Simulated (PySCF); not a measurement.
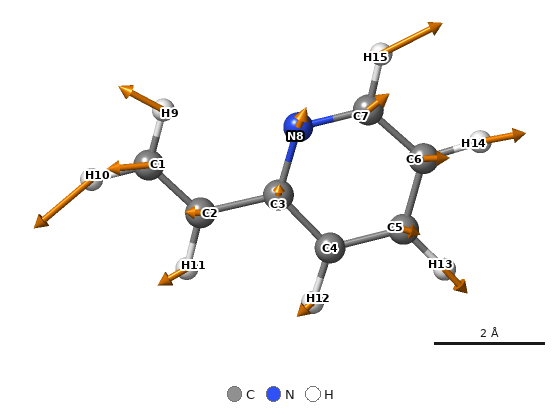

A relaxation of C₇H₇N. The starting structure is drawn; orange arrows show the displacements, magnified 30 times. The two geometries are superimposed by the best rigid fit.

Style: ball-and-stick. Shown at a tilt.

The start comes from GFN2-xTB.

These are results of PBE0-D3(BJ)/def2-SVP geometry optimisation, gas phase (PySCF), not measurements. 

Atoms of which element are displaced furthest, and by how much?

Answer. Hydrogen: up to 0.047 Å, against 0.026 Å for carbon.

What happened in the run?

Answer. H10 moves most after the best rigid fit: 0.047 Å. By element the largest moves are H 0.047 Å, C 0.026 Å, N 0.014 Å. Near-neighbour distances that change, for instance: C1–H10 1.076 → 1.092 Å, C2–H11 1.082 → 1.095 Å, C2–C3 1.459 → 1.470 Å, C1–C2 1.327 → 1.337 Å. The energy falls by 0.042 eV in 2 geometry steps. Largest force component: 0.6 eV/Å at the start, 0.016 eV/Å at the end. The run took about 40 core-seconds on a shared host.
